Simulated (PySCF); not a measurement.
# C₃H₇BCl₂Se: a tour of settings, part 2 of 2

PySCF 2.14.0. Atoms count from 0. Earlier steps stand in the parts before.

## (5) Spin-spin couplings: BLYP/def2-SVPD

What the job is given:

```
{"job": {"kind": "j", "xc": "BLYP", "basis": "def2-SVPD"}, "charge": 0, "multiplicity": 1}
C     -2.332819     0.733008     0.048411
C     -1.040792     0.118127    -0.452860
Se    -0.128650    -0.867522     1.004576
C      1.605203    -1.214092     0.064595
B      2.419571     0.102892     0.315398
Cl     3.364205     0.289253     1.740770
Cl     2.296181     1.433722    -0.775831
H     -3.000515    -0.034974     0.436391
H     -2.131711     1.447448     0.844205
H     -2.834820     1.252660    -0.765304
H     -0.347313     0.883133    -0.802336
H     -1.225891    -0.598360    -1.255074
H      1.345475    -1.441929    -0.968077
H      2.011197    -2.103839     0.542970
```

Method: BLYP/def2-SVPD indirect spin-spin coupling, non-relativistic, gas phase.

The log of the run:

```text
coarse grid: 57992 points
cycle   1  E = -3464.6168833947  dE = -4.332e-01  |g| = 5.642e-01  |ddm| = 5.565e+00
cycle   2  E = -3464.5018687237  dE =  1.150e-01  |g| = 8.547e-01  |ddm| = 1.660e+00
cycle   3  E = -3464.6884997439  dE = -1.866e-01  |g| = 1.411e-01  |ddm| = 1.047e+00
cycle   4  E = -3464.6944280309  dE = -5.928e-03  |g| = 5.240e-02  |ddm| = 2.666e-01
cycle   5  E = -3464.6951255983  dE = -6.976e-04  |g| = 1.360e-02  |ddm| = 8.108e-02
cycle   6  E = -3464.6951620408  dE = -3.644e-05  |g| = 6.569e-03  |ddm| = 2.353e-02
cycle   7  E = -3464.6951743622  dE = -1.232e-05  |g| = 1.569e-03  |ddm| = 9.133e-03
cycle   8  E = -3464.6951750020  dE = -6.397e-07  |g| = 3.606e-04  |ddm| = 2.525e-03
final grid: 119008 points
cycle   9  E = -3464.6950920547  dE = -6.032e-08  |g| = 6.650e-04  |ddm| = 1.052e-02
cycle  10  E = -3464.6950916998  dE =  3.549e-07  |g| = 1.296e-03  |ddm| = 2.478e-03
cycle  11  E = -3464.6950921743  dE = -4.746e-07  |g| = 1.286e-04  |ddm| = 1.607e-03
cycle  12  E = -3464.6950921790  dE = -4.653e-09  |g| = 2.670e-05  |ddm| = 1.865e-04
cycle  13  E = -3464.6950921792  dE = -1.901e-10  |g| = 5.000e-06  |ddm| = 3.868e-05
converged SCF energy = -3464.6950921792

Indirect spin-spin couplings (Hz)
  i      j    bonds     total        FC       PSO       DSO        SD
  0 C    1 C    1     76.749    77.028    -0.532     0.253         -
  0 C    3 C    3      4.976     5.109    -0.042    -0.091         -
  0 C    4 B    4     -0.267    -0.256     0.021    -0.038     0.006
  0 C    7 H    1    163.733   161.913     1.030     0.790         -
  0 C    8 H    1    165.614   163.838     0.983     0.794         -
  0 C    9 H    1    167.571   165.787     1.064     0.720         -
  0 C   10 H    2     -4.975    -5.092     0.123    -0.005         -
  0 C   11 H    2     -3.902    -4.006     0.159    -0.055         -
  0 C   12 H    4     -0.480    -0.366     0.086    -0.200         -
  0 C   13 H    4      0.202     0.464     0.172    -0.434         -
  1 C    3 C    2     -0.856    -0.907     0.035     0.015         -
  1 C    4 B    3     -0.137    -0.148    -0.024     0.050    -0.015
  1 C    7 H    2     -6.959    -7.088     0.072     0.057         -
  1 C    8 H    2     -7.111    -7.250     0.069     0.070         -
  1 C    9 H    2     -1.792    -2.022     0.225     0.005         -
  1 C   10 H    1    186.253   184.599     0.330     1.324         -
  1 C   11 H    1    182.389   180.689     0.448     1.252         -
  1 C   12 H    3      4.811     4.541    -0.094     0.364         -
  1 C   13 H    3      6.113     6.396     0.197    -0.480         -
  3 C    4 B    1    146.069   146.526    -1.229     0.451     0.320
  3 C    7 H    4     -0.381    -0.085     0.110    -0.407         -
  3 C    8 H    4     -0.322    -0.076     0.098    -0.344         -
  3 C    9 H    4      1.222     1.362     0.139    -0.279         -
  3 C   10 H    3      1.558     1.351    -0.091     0.297         -
  3 C   11 H    3      1.345     1.206     0.013     0.126         -
  3 C   12 H    1    181.622   179.835     0.501     1.286         -
  3 C   13 H    1    183.277   181.483     0.531     1.262         -
  4 B    9 H    5     -0.193    -0.132     0.119    -0.178    -0.002
  4 B   10 H    4      0.881     0.618    -0.301     0.578    -0.015
  4 B   11 H    4      0.226     0.250     0.054    -0.065    -0.014
  4 B   12 H    2     -3.130    -3.420    -0.064     0.274     0.080
  4 B   13 H    2     -4.146    -4.453    -0.069     0.290     0.086
  7 H    8 H    2    -11.096   -11.125     2.122    -2.093         -
  7 H    9 H    2    -12.155   -11.988     2.200    -2.367         -
  7 H   10 H    3     11.770    12.174     1.910    -2.314         -
  7 H   11 H    3      3.752     3.325     0.421     0.007         -
  7 H   12 H    5     -0.501    -0.018     0.408    -0.891         -
  7 H   13 H    5     -0.918    -0.003     0.543    -1.458         -
  8 H    9 H    2    -12.264   -12.102     2.178    -2.341         -
  8 H   10 H    3      4.018     3.440     0.265     0.312         -
  8 H   11 H    3     11.215    11.678     1.965    -2.428         -
  8 H   12 H    5     -0.605    -0.018     0.556    -1.143         -
  8 H   13 H    5     -0.934     0.027     0.649    -1.610         -
  9 H   10 H    3      3.236     2.834     0.402    -0.000         -
  9 H   11 H    3      2.981     2.642     0.445    -0.105         -
 10 H   11 H    2     -8.060    -8.730     1.726    -1.057         -
 10 H   12 H    4      1.023     0.143    -0.678     1.559         -
 10 H   13 H    4     -0.831    -0.228     0.820    -1.424         -
 11 H   12 H    4      1.322     0.215    -1.111     2.217         -
 11 H   13 H    4     -0.598    -0.138     0.534    -0.993         -
 12 H   13 H    2    -10.470   -11.225     1.920    -1.165         -
```

Wall time 72 s (1 thread of Intel Xeon Platinum 8375C at 2.90GHz, shared host); peak memory 0.78 GiB.

The basis is not made for couplings: without tight functions at the nuclei these values are rough.

A choice of the couplings up to four bonds, sorted by the number of bonds, with means over like pairs; isotopes 11B, 13C, 1H:

```csv
pair,bonds,J (Hz),Fermi contact (Hz),dihedral (°)
C1–H10,1,184.3,182.6,–
C3–H12,1,182.4,180.7,–
C0–H7,1,165.6,163.8,–
C3–B4,1,146.1,146.5,–
C0–C1,1,76.7,77.0,–
H7–H8,2,-11.8,-11.7,–
H12–H13,2,-10.5,-11.2,–
H10–H11,2,-8.1,-8.7,–
C1–H7,2,-5.3,-5.5,–
C0–H10,2,-4.4,-4.5,–
B4–H12,2,-3.6,-3.9,–
H7–H10,3,6.2,6.0,–
C1–H12,3,5.5,5.5,–
C0–C3,3,5.0,5.1,-170
C3–H10,3,1.5,1.3,–
```

The spin-dipole term was solved for some atoms only; pairs without it lack that part.

The response was solved for the nuclei of B, C, H alone, so couplings that need other nuclei can be missing.

Quadrupole couplings from the field gradients of the same density:

```csv
atom,isotope,eQq/h (MHz),η
Cl5,35Cl,-34.7,0.62
Cl6,35Cl,-34.1,0.67
B4,11B,2.811,0.77
```

Joined with the shifts from before (PBE0/pcSseg-1, unscaled), the couplings predict the line list below for 400 MHz. Couplings to quadrupolar nuclei are left out.

¹H NMR δ 2.88 (q, J = 6.2 Hz, 2H), 2.10 (s, 2H), 1.36 (t, J = 6.2 Hz, 3H). The letters are first-order; like nuclei with unlike couplings give more lines.

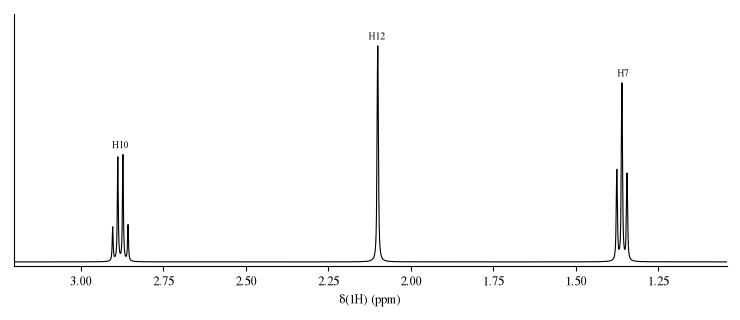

Simulated proton spectrum at 400 MHz, by exact diagonalisation of each spin system; lines 1.2 Hz wide, exchangeable protons uncoupled.

## (6) NMR shieldings: TPSS/LANL2DZ

What the job is given:

```
{"job": {"kind": "nmr", "xc": "TPSS", "basis": "LANL2DZ", "pop": false, "scf": {"max_cycle": 89}}, "charge": 0, "multiplicity": 1}
C     -3.032665     0.952910     0.062934
C     -1.353030     0.153565    -0.588718
Se    -0.167245    -1.127779     1.305949
C      2.086764    -1.578320     0.083974
B      3.145442     0.133760     0.410017
Cl     4.373466     0.376029     2.263001
Cl     2.985035     1.863839    -1.008580
H     -3.900670    -0.045466     0.567308
H     -2.771224     1.881682     1.097467
H     -3.685266     1.628458    -0.994895
H     -0.451507     1.148073    -1.043037
H     -1.593658    -0.777868    -1.631596
H      1.749118    -1.874508    -1.258500
H      2.614556    -2.734991     0.705861
```

Level: GIAO TPSS/LANL2DZ NMR shielding, non-relativistic, gas phase.

The log of the run:

```text
final grid: 119008 points
cycle   1  E = -171.5238144937  dE = -8.721e+00  |g| = 3.819e+00  |ddm| = 1.090e+01
cycle   2  E = -124.7243180560  dE =  4.680e+01  |g| = 3.935e+00  |ddm| = 2.707e+01
cycle   3  E = -112.8734862272  dE =  1.185e+01  |g| = 6.166e+00  |ddm| = 2.895e+01
cycle   4  E = -147.5136082653  dE = -3.464e+01  |g| = 4.787e+00  |ddm| = 1.126e+01
cycle   5  E = -151.3777052034  dE = -3.864e+00  |g| = 5.002e+00  |ddm| = 7.999e+00
cycle   6  E = -148.6397730852  dE =  2.738e+00  |g| = 5.352e+00  |ddm| = 5.534e+00
cycle   7  E = -148.0392015276  dE =  6.006e-01  |g| = 5.405e+00  |ddm| = 1.581e+00
cycle   8  E = -147.9060857193  dE =  1.331e-01  |g| = 5.494e+00  |ddm| = 5.268e-01
cycle   9  E = -148.5778261293  dE = -6.717e-01  |g| = 5.816e+00  |ddm| = 1.176e+00
cycle  10  E = -139.5620693641  dE =  9.016e+00  |g| = 6.148e+00  |ddm| = 6.681e+00
[... 69 cycles left out ...]
cycle  80  E = -125.1991278385  dE =  4.793e-01  |g| = 4.913e+00  |ddm| = 1.828e+00
cycle  81  E = -125.1772360134  dE =  2.189e-02  |g| = 5.012e+00  |ddm| = 8.100e-01
cycle  82  E = -124.3500845122  dE =  8.272e-01  |g| = 5.100e+00  |ddm| = 2.656e+00
cycle  83  E = -89.2047710503  dE =  3.515e+01  |g| = 4.311e+00  |ddm| = 3.199e+01
cycle  84  E = -125.3731747694  dE = -3.617e+01  |g| = 5.153e+00  |ddm| = 3.213e+01
cycle  85  E = -125.3569521358  dE =  1.622e-02  |g| = 5.157e+00  |ddm| = 9.233e-02
cycle  86  E = -127.7930518659  dE = -2.436e+00  |g| = 5.157e+00  |ddm| = 8.271e+00
cycle  87  E = -125.4789682968  dE =  2.314e+00  |g| = 4.947e+00  |ddm| = 7.896e+00
cycle  88  E = -125.9080473958  dE = -4.291e-01  |g| = 4.909e+00  |ddm| = 1.208e+00
cycle  89  E = -125.1302402788  dE =  7.778e-01  |g| = 5.015e+00  |ddm| = 3.212e+00
SCF not converged, last energy = -125.1302402788
```

Wall time 75 s (1 thread of Intel Xeon Platinum 8375C at 2.90GHz, shared host); peak memory 0.43 GiB.

**What went wrong.** All coordinates were scaled by 1.30; on that geometry the gradient is still 5.0e+00 after 89 cycles. Cure: restore the coordinates. Numbers printed on the way are no properties of the molecule.

## (7) Side by side: NMR shifts

Isotropic shieldings (ppm) of some atoms, chosen among heavy atoms and hydrogens apart, means over like atoms, with basis size and wall time:

```csv
run,C1,C3,H12,H7,Se2,B4,Cl5,functions,time
PBE0/pcSseg-1,152.8,158.7,29.61,30.36,1621,48.9,718,192,38 s
PW91/6-311G**,146.8,153.5,29.91,30.65,1484,50.3,700,210,47 s
```

## (8) Results

This closing draws on all 2 parts.

| quantity | value |
| --- | --- |
| ¹³C shifts against TMS (PBE0/pcSseg-1) | 34.2, 28.2, 14.5 ppm |
| ¹H shifts against TMS (PBE0/pcSseg-1, means over atoms taken as alike) | 2.88, 2.10, 1.36 ppm |
| ⁷⁷Se shifts against Me2Se (PBE0/pcSseg-1) | 138 ppm |
| ¹¹B shifts against BF3·OEt2 (PBE0/pcSseg-1) | 51.2 ppm |
| ³⁵Cl shifts against HCl (PBE0/pcSseg-1, means over atoms taken as alike) | 232 ppm |
| lowest singlet (PBE0/def2-SVPD) | 3.76 eV (330 nm), f = 0.044 |
| lowest triplet | 3.24 eV |
| largest coupling of the table (BLYP/def2-SVPD) | ¹J(C,H) C1–H10, 184.3 Hz |
| range of the shielding of Se2 | 1484 to 1621 ppm |
| property runs in this session | 5, of which 1 failed and 0 gave unsound results |

**Reading.** Single values in the summary come from the first run of each kind that ended normally (PBE0/pcSseg-1; PBE0/def2-SVPD; BLYP/def2-SVPD), which need not be the best level. At PBE0/pcSseg-1: Shielding is most anisotropic at Se2 (span 868 ppm, paramagnetic term -1380 ppm). The lowest singlet, at 3.76 eV, is HOMO→LUMO 0.97 and is weak. The lowest triplet lies 0.51 eV below the lowest singlet (triplets in Tamm-Dancoff, singlets in full TDDFT). In the run at BLYP/def2-SVPD, the largest coupling of the table is C1–H10 (mean over like pairs), 184.3 Hz, of which the Fermi-contact term gives 182.6 Hz. Couplings across rotatable bonds belong to this one conformer; where others are populated, the observed values are averages. Across the 2 runs the shielding of Se2 moves most, between 1484 (PW91/6-311G**) and 1621 ppm (PBE0/pcSseg-1). Spin-orbit coupling is left out, which matters for shieldings and couplings at and beside the heavy atoms. Couplings from bases without tight functions are rough.
